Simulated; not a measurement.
Consider Ni(111).

The structure is that after relaxation.

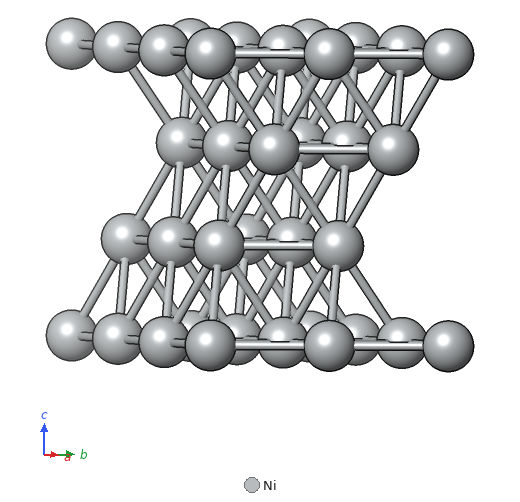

The structure (nickel light grey). 3×2×1 cells are drawn. Some periodic images of atoms are drawn too.

The cell holds 4 atoms: 4 Ni. Cell: a = 2.489 Å, b = 2.489 Å, c = 24.097 Å, α = 90.0°, β = 90.0°, γ = 60.0°. Vacuum lies along c.

```xyz
4
Lattice="2.4890 0.0000 0.0000 1.2445 2.1556 0.0000 0.0000 0.0000 24.0968" Properties=species:S:1:pos:R:3
Ni    0.0000    0.0000    9.0000
Ni    1.2445    0.7185   11.0323
Ni    2.4890    1.4370   13.0578
Ni    0.0000    0.0000   15.0630
```

Level of theory: plane-wave DFT, PBE, built-in PAW. Settings: cutoff 420 eV, 12×12×1 k-mesh, smearing width 0.1 eV, collinear spin, metal Ni, face 111, adsorbate Ca, site fcc, 4 layers, coverage 0, PAW set soft 2, starting moments 0.7 0.7 0.7 0.7 μB. The run is spin-polarised. Values taken over the cell's volume include its vacuum.

Running mean over 2.032 Å of the planar mean; the ramp of the sawtooth is left out.

Question: Give the electron's electrostatic potential energy less the Fermi level against z at this level of theory.

In the vacuum the potential turns flat, and its height over the Fermi level, 5.08 eV, is the work function of the face beside that plateau.

Table of electron's electrostatic potential energy less the Fermi level by z:

```
z (Å)  electron's electrostatic potential energy less the Fermi level (eV)
    3                                                                 5.08
    4                                                                 5.08
    5                                                                 5.08
    6                                                                 5.03
    7                                                                 4.40
    8                                                                -3.19
    9                                                                -10.0
   10                                                                -10.3
   11                                                                -10.4
   12                                                                -10.5
   13                                                                -10.4
   14                                                                -10.6
   15                                                                -10.2
   16                                                                -3.97
   17                                                                 4.26
   18                                                                 5.01
   19                                                                 5.07
   20                                                                 5.07
   21                                                                 5.07
```

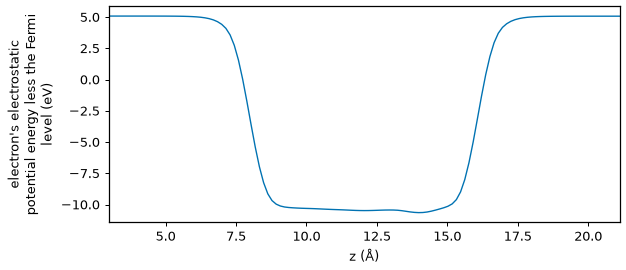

Electron's electrostatic potential energy less the Fermi level against z.

Wall times in the study that this comes from, which may hold more runs than are used here (PBE, spin-polarised, cutoff 420 eV), all on 4 threads of Arm Neoverse V1, shared host:

| run | formula | atoms | k-mesh | wall time |
| --- | --- | --- | --- | --- |
| relaxation of atoms | Ni | 4 | 12×12×1 | 29 s |
| relaxation of atoms | CaNi36 | 37 | 4×4×1 | 38 min |
| relaxation of atoms and DOS | CaNi16 | 17 | 6×6×1 | 10 min |

[Logs are printed without paths, hosts, clocks, repeated set-up lines and the standing remarks that a program may print on its own settings, such as how far it seeks lower states.]

[Hosts, paths, dates, database ids (printed as entryN), source tags and the programs' standing remarks are cut or masked in the printed files.]

[Maps of the electrostatic potential energy from the program leave out the sawtooth potential of an applied field or a dipole correction, so their vacuum need not be flat; planar profiles and work functions include it.]
